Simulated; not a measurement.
GdN: geometry relaxation (part 1 of 3)

The run: geometry relaxation of GdN (slab, 12 atoms in the cell). Method and program: DFT PBE+U, scalar-relativistic, plane waves, PAW, Ueff = 6 eV on Gd f, spin-polarised.

It belongs to a series of runs on one base structure; here: (1 1 0) slab, atoms relaxed. Figures and captions count atoms from 1; the log counts them from 0 in places.

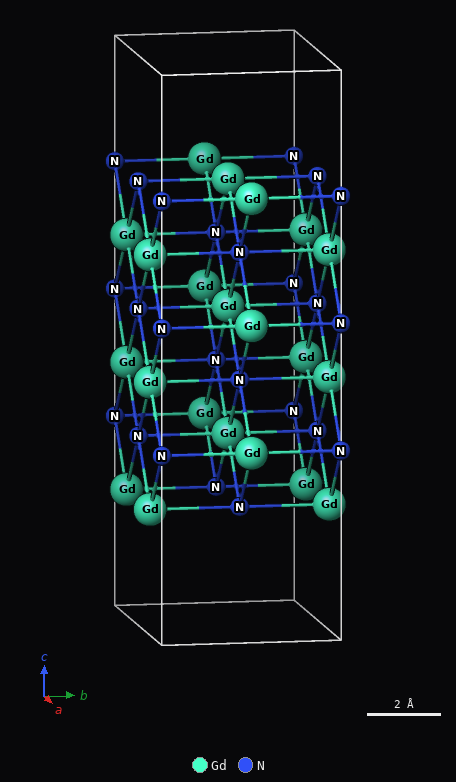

Figure 1. The structure as given in the input (ball-and-stick view of the 2 × 1 repeat of the cell, with the vacuum cut short, seen slightly off an axis). Near neighbours in the crystal (not all of them lie inside the picture): Gd has 4 N at 2.50 Å; N has 4 Gd at 2.50 Å; Gd has 6 N at 2.50 Å; N has 6 Gd at 2.50 Å.

The input:
```yaml
crystal:
  lattice:
    - [3.5369293656, 0.0, 0.0]
    - [0.0, 5.0019734779, 0.0]
    - [0.0, 0.0, 23.8423234139]
  atoms:
    - { symbol: Gd, position: [0.5, 0.0, 0.3145666582], spin: 7.63 }
    - { symbol: "N", position: [0.5, 0.5, 0.3145666582], spin: -0.16 }
    - { symbol: Gd, position: [0.0, 0.5, 0.3887399949], spin: 7.63 }
    - { symbol: "N", position: [0.0, 0.0, 0.3887399949], spin: -0.16 }
    - { symbol: Gd, position: [0.5, 0.0, 0.4629133316], spin: 7.63 }
    - { symbol: "N", position: [0.5, 0.5, 0.4629133316], spin: -0.16 }
    - { symbol: Gd, position: [0.0, 0.5, 0.5370866684], spin: 7.63 }
    - { symbol: "N", position: [0.0, 0.0, 0.5370866684], spin: -0.16 }
    - { symbol: Gd, position: [0.5, 0.0, 0.6112600051], spin: 7.63 }
    - { symbol: "N", position: [0.5, 0.5, 0.6112600051], spin: -0.16 }
    - { symbol: Gd, position: [0.0, 0.5, 0.6854333418], spin: 7.63 }
    - { symbol: "N", position: [0.0, 0.0, 0.6854333418], spin: -0.16 }
basis:
  ecutwfc: 420
kpoints:
  mp_grid: { grid: [8, 6, 1] }
hamiltonian:
  xc: pbe
  hubbard: { sites: [{ species: Gd, l: f, u_eff: 6.0 }] }
scf:
  occupations: { method: gaussian, width: 0.1 }
  lower_state_search: "off"
output:
  forces: true
  eigenvalues: true
  populations: true
magnetization:
  spin_polarized: true
relax:
  adjacent_minimum: "off"
  f_tol: 0.02
  max_steps: 60
efield:
  axis: 3
  dipole_correction: true
  ramp_width: 0.04
checkpoint:
  read: start.run
  write: ck
  compress: false
  write_wavefunctions: false
  write_every: 100000
```

Launch command:
```bash
dft run input.yaml --threads 4 --pin off --max-ram 10240MiB --backend cpu --events-out ev --progress --plain --runs-dir out
```

Output:
```
Gd: projections on atomic orbitals take those of the free atom [Kr 4d10] 4f7 5s2 5p6 5d1 6s2, of charge +0.00 (hamiltonian.pseudopotentials.projection_atoms); the dataset's partial waves leave at most 2.5e-4 of an orbital's norm unspanned inside its sphere
N: projections on atomic orbitals take those of the free atom [He] 2s2 2p3, of charge +0.00 (hamiltonian.pseudopotentials.projection_atoms); the dataset's partial waves leave at most 9.3e-9 of an orbital's norm unspanned inside its sphere
Engine: dft, aarch64-unknown-linux-gnu
Pseudopotentials: kind: paw
Pseudopotential: Gd, paw, valence charge 18, recommended cutoff 420 eV (normal), Gd.paw
Pseudopotential: N, paw, valence charge 5, recommended cutoff 420 eV (normal), N.paw
Functional definition: PBE
  parameter kappa = 0.804
  parameter beta = 0.06672455060314922
  exchange = pbe_x(kappa = kappa, mu = beta*pi^2/3)
  correlation = pbe_c(beta = beta)
Crystal: 12 atoms, lattice volume = 421.809 Å³
Basis set: ecut = 420 eV, 8233 PW (Γ), exchange–correlation on 48×72×320 points (8 copies of the dense FFT grid, shifted against one another)
Bands: 111, of which v1, the nominal top of the filled ones, is band 69 counted from 1 (68 counted from 0)
Symmetry: 4 space group operations
k-points: 20 of 48
Non-local potential: Gd, projectors of the file, l = 0: 3, l = 1: 2, l = 2: 2, l = 3: 3
Non-local potential: N, projectors of the file, l = 0: 2, l = 1: 2, l = 2: 1
PAW form: soft (Blöchl's): semilocal exchange-correlation on the pseudo side does not see the compensation charge
PAW one-centre angular grid: Gd, 590 points (default); XC on 64 Gauss nodes
PAW one-centre angular grid: N, 110 points (default); XC on 64 Gauss nodes
Initial density: read from a saved state, or passed on in memory by an earlier SCF of this step, an earlier step, the calling program or the single point that the run made first
Stability of the state it starts from, as read at its close in the collinear treatment: not read, because the mixer in use, unlike msr1, does not test its closes by its own steps (another_mixer); its run was given moments
Starting moments: Σ|m| = 46.74 μB on 12 of 12 sites; this step starts from the density that it was given
Initial wavefunctions: pseudopotential atomic-orbital guess
Functional: x = pbe(κ = 0.804, μ = 0.2195149727645171), c = pbe(β = 0.06672455060314922)
iter 1 solved again at ethr=3.12e-8 eV; its pass at ethr=3.10e-3 eV (dr2=4.30e-5 eV) is discarded
SCF iter   1: F=—  HF=-58309.721445 eV  |F-HF|=—  |Δ(HF+E_count)|=         —  Δρ=4.90e-7 (↑4.90e-7 ↓2.06e-7)  dr2=8.73e-9  dr2_m=2.05e-10  M=42.000 μB ∫|m|=44.060 μB  β_m=1.20  ethr=3.12e-8  p=-0.000 e·Å  D=-2.34e-6 V/Å  ΔV_dip=0.00 eV  dr2_dipole=5.30e-9  V_vac-E_F(+/−)=2.78/2.78 eV  ⟨swp⟩=6.0  Hψ=37819  notcnv=0
efield: sawtooth ramp at fractional position 0.9800 (placed from the atoms, in the widest stretch of the axis that holds none; the zero of the levels goes with the place), width 0.0400; the density the first Hamiltonian is built on has a dipole p = -0.000 e·Å; the dipole correction subtracts the counter field D = -2.34e-6 V/Å, which shifts the + side's vacuum level by +0.00 eV against the − side's; the planar-averaged density in the ramp window peaks in size at 1.4e-6 e/Å³
preconditioner: auto → none  [metal: Δε(μ)=0.095 eV  Ē_g=13.992 eV  σ=0.100 eV  W_gap=0.49  n_scr=88 (ndim 8)  ℏωp=20.3 eV  f_vac=0.502  D(μ)=1.18/eV (n_scr^D=4)]
SCF iter   2: F=—  HF=-58309.721446 eV  |F-HF|=—  |Δ(HF+E_count)|=   6.44e-7  Δρ=2.86e-6 (↑2.86e-6 ↓5.33e-7)  dr2=5.00e-7  dr2_m=6.16e-9  M=42.000 μB ∫|m|=44.060 μB  β_m=1.20  ethr=6.33e-12  p=0.000 e·Å  D=1.79e-5 V/Å  ΔV_dip=-0.00 eV  dr2_dipole=3.20e-7  V_vac-E_F(+/−)=2.78/2.78 eV  ⟨swp⟩=11.8  Hψ=19522  notcnv=0  κ⁻¹=1.0e0(r=1)
SCF iter   3: F=-58309.721446 eV  HF=-58309.721446 eV  |F-HF|=6.82e-9  |Δ(HF+E_count)|=   2.66e-8  Δρ=2.67e-7 (↑2.67e-7 ↓1.56e-7)  dr2=8.02e-10  dr2_m=5.33e-11  M=42.000 μB ∫|m|=44.060 μB  ethr=6.33e-12  p=-0.000 e·Å  D=-1.18e-7 V/Å  ΔV_dip=0.00 eV  dr2_dipole=2.27e-11  V_vac-E_F(+/−)=2.78/2.78 eV  ⟨swp⟩=2.0  Hψ=12429  notcnv=0
SCF 1 converged in 3 iterations: F = -58309.721446 eV  dr2 = 8.02e-10
  greatest PAW one-centre occupation: 0.999 electrons in one spin orbital (limit 2), on the Gd atom at site 2 (counted from 0), in its partial waves of l = 0
relax step   1: F+E_penalty+E_count = -58309.72144596 eV  Δ(F+E_penalty+E_count) = +0.000e0 eV  max|allowed force component| = 1.380e0 eV/Å  Δτ_max = 0.0000 Å  (3 SCF iters, accepted)
Initial density: handed on by an earlier stage of this run
Initial wavefunctions: those handed on with the density
iter 1 solved again at ethr=1.35e-3 eV; its pass at ethr=3.10e-3 eV (dr2=1.86e0 eV) is discarded
SCF iter   1: F=—  HF=-58306.132926 eV  |F-HF|=—  |Δ(HF+E_count)|=         —  Δρ=6.23e-2 (↑5.13e-2 ↓6.23e-2)  dr2=1.89e0  dr2_m=1.22e1  M=42.000 μB ∫|m|=43.842 μB  β_m=1.20  ethr=1.35e-3  p=-0.000 e·Å  D=-1.18e-7 V/Å  ΔV_dip=0.00 eV  dr2_dipole=8.08e-11  V_vac-E_F(+/−)=3.25/3.25 eV  ⟨swp⟩=1.0  Hψ=18470  notcnv=0  defer=576
efield: sawtooth ramp at fractional position 0.9800 (handed on by an earlier solve), width 0.0400; the density the first Hamiltonian is built on has a dipole p = -0.000 e·Å; the dipole correction subtracts the counter field D = -1.18e-7 V/Å, which shifts the + side's vacuum level by +0.00 eV against the − side's; the planar-averaged density in the ramp window peaks in size at 1.2e-6 e/Å³
preconditioner: auto → Resta (q_TF=auto, 2.265 Å⁻¹)  ε∞=3.0  [insulator: Δε(μ)=0.544 eV  Ē_g=14.178 eV  σ=0.100 eV  W_gap=0.52  n_scr=88 (ndim 8)  ℏωp=20.3 eV  f_vac=0.513  D(μ)=0.69/eV (n_scr^D=4)  ε∞_Penn≈3.0  vacuum switching on, ρ_ref=1.5e-2 e/Å³]
spin=Collinear: Resta preconditioning applied to the charge; magnetization (m = ρ↑ − ρ↓) channel mixes plain (no charge-response kernel on spin).
SCF iter   2: F=—  HF=-58310.691611 eV  |F-HF|=—  |Δ(HF+E_count)|=    4.56e0  Δρ=1.04e-2 (↑1.04e-2 ↓5.08e-3)  dr2=6.18e-1  dr2_m=1.37e-1  M=42.000 μB ∫|m|=43.763 μB  β_m=1.20  ethr=1.35e-3  p=0.000 e·Å  D=7.23e-7 V/Å  ΔV_dip=-0.00 eV  dr2_dipole=3.04e-11  V_vac-E_F(+/−)=3.01/3.01 eV  ⟨swp⟩=3.3  Hψ=9359  notcnv=0  defer=586  κ⁻¹=1.0e0(r=1)
SCF iter   3: F=—  HF=-58310.607710 eV  |F-HF|=—  |Δ(HF+E_count)|=   8.39e-2  Δρ=4.12e-3 (↑3.66e-3 ↓4.12e-3)  dr2=2.77e-1  dr2_m=5.73e-4  M=42.000 μB ∫|m|=43.745 μB  β_m=1.20  ethr=4.48e-4  p=0.000 e·Å  D=2.59e-7 V/Å  ΔV_dip=-0.00 eV  dr2_dipole=3.03e-11  V_vac-E_F(+/−)=2.89/2.89 eV  ⟨swp⟩=2.5  Hψ=6845  notcnv=0  defer=609  κ⁻¹=6.6e-3(r=2)
SCF iter   4: F=—  HF=-58310.518574 eV  |F-HF|=—  |Δ(HF+E_count)|=   8.91e-2  Δρ=9.93e-4 (↑9.93e-4 ↓8.65e-4)  dr2=1.18e-2  dr2_m=3.00e-4  M=42.000 μB ∫|m|=43.725 μB  β_m=1.20  ethr=2.01e-4  p=0.000 e·Å  D=1.43e-6 V/Å  ΔV_dip=-0.00 eV  dr2_dipole=8.07e-10  V_vac-E_F(+/−)=2.71/2.71 eV  ⟨swp⟩=3.4  Hψ=8684  notcnv=0  defer=623  κ⁻¹=8.1e-4(r=3)
SCF iter   5: F=—  HF=-58310.518711 eV  |F-HF|=—  |Δ(HF+E_count)|=   1.37e-4  Δρ=5.62e-4 (↑5.36e-4 ↓5.62e-4)  dr2=3.89e-3  dr2_m=2.11e-5  M=42.000 μB ∫|m|=43.726 μB  β_m=1.20  ethr=8.54e-6  p=-0.000 e·Å  D=-1.46e-6 V/Å  ΔV_dip=0.00 eV  dr2_dipole=1.20e-9  V_vac-E_F(+/−)=2.71/2.71 eV  ⟨swp⟩=2.2  Hψ=6667  notcnv=0  defer=623  κ⁻¹=9.5e-5(r=4)
SCF iter   6: F=—  HF=-58310.519505 eV  |F-HF|=—  |Δ(HF+E_count)|=   7.94e-4  Δρ=2.56e-4 (↑2.56e-4 ↓2.37e-4)  dr2=6.85e-4  dr2_m=1.45e-5  M=42.000 μB ∫|m|=43.726 μB  β_m=1.20  ethr=2.82e-6  p=0.000 e·Å  D=4.74e-6 V/Å  ΔV_dip=-0.00 eV  dr2_dipole=8.58e-9  V_vac-E_F(+/−)=2.74/2.74 eV  ⟨swp⟩=2.1  Hψ=6259  notcnv=0  defer=620  κ⁻¹=3.1e-5(r=5)
SCF iter   7: F=—  HF=-58310.519791 eV  |F-HF|=—  |Δ(HF+E_count)|=   2.86e-4  Δρ=1.06e-4 (↑9.83e-5 ↓1.06e-4)  dr2=9.43e-5  dr2_m=5.27e-7  M=42.000 μB ∫|m|=43.723 μB  β_m=1.20  ethr=4.97e-7  p=-0.000 e·Å  D=-6.74e-6 V/Å  ΔV_dip=0.00 eV  dr2_dipole=2.10e-8  V_vac-E_F(+/−)=2.76/2.76 eV  ⟨swp⟩=2.0  Hψ=6315  notcnv=0  defer=620  κ⁻¹=4.4e-6(r=6)
SCF iter   8: F=-58310.519830 eV  HF=-58310.519820 eV  |F-HF|=9.57e-6  |Δ(HF+E_count)|=   2.87e-5  Δρ=5.07e-5 (↑4.89e-5 ↓5.07e-5)  dr2=2.49e-5  dr2_m=1.38e-7  M=42.000 μB ∫|m|=43.723 μB  ethr=6.83e-8  p=0.000 e·Å  D=1.29e-5 V/Å  ΔV_dip=-0.00 eV  dr2_dipole=6.82e-8  V_vac-E_F(+/−)=2.76/2.76 eV  ⟨swp⟩=15.1  Hψ=27221  notcnv=0
SCF 2 converged in 8 iterations: F = -58310.519830 eV  dr2 = 2.49e-5
  greatest PAW one-centre occupation: 0.999 electrons in one spin orbital (limit 2), on the Gd atom at site 8 (counted from 0), in its partial waves of l = 0
relax step   2: F+E_penalty+E_count = -58310.51982959 eV  Δ(F+E_penalty+E_count) = -7.984e-1 eV  max|allowed force component| = 1.105e0 eV/Å  Δτ_max = 0.1947 Å  (8 SCF iters, dr2 threshold 1.00e-4 eV, accepted)
[... from here on the SCF iterations and repeated set-up lines of each step are left out, up to the last step ...]
SCF 3 converged in 8 iterations: F = -58310.413622 eV  dr2 = 6.29e-5
relax step   3: F+E_penalty+E_count = -58310.41362248 eV  Δ(F+E_penalty+E_count) = +1.062e-1 eV  max|allowed force component| = 1.007e0 eV/Å  Δτ_max = 0.1947 Å  (8 SCF iters, dr2 threshold 7.63e-5 eV, rejected (line search))
SCF 4 converged in 13 iterations: F = -58310.766895 eV  dr2 = 2.88e-8
relax step   4: F+E_penalty+E_count = -58310.76689537 eV  Δ(F+E_penalty+E_count) = -2.471e-1 eV  max|allowed force component| = 2.646e-1 eV/Å  Δτ_max = 0.0942 Å  (13 SCF iters, accepted)
SCF 5 converged in 8 iterations: F = -58310.785654 eV  dr2 = 2.06e-6
relax step   5: F+E_penalty+E_count = -58310.78565384 eV  Δ(F+E_penalty+E_count) = -1.876e-2 eV  max|allowed force component| = 1.032e-1 eV/Å  Δτ_max = 0.0542 Å  (8 SCF iters, dr2 threshold 4.38e-6 eV, accepted)
SCF 6 converged in 9 iterations: F = -58310.787249 eV  dr2 = 1.08e-7
relax step   6: F+E_penalty+E_count = -58310.78724877 eV  Δ(F+E_penalty+E_count) = -1.595e-3 eV  max|allowed force component| = 4.430e-2 eV/Å  Δτ_max = 0.0162 Å  (9 SCF iters, dr2 threshold 6.65e-7 eV, accepted)
```

Cost: the PBE+U relaxation behind this (12 atoms in its input) took 8.9 min (wall time) on 4 threads of Arm Neoverse V1, with a peak memory of 2.2 GiB. The host was shared, and the program was a development build.
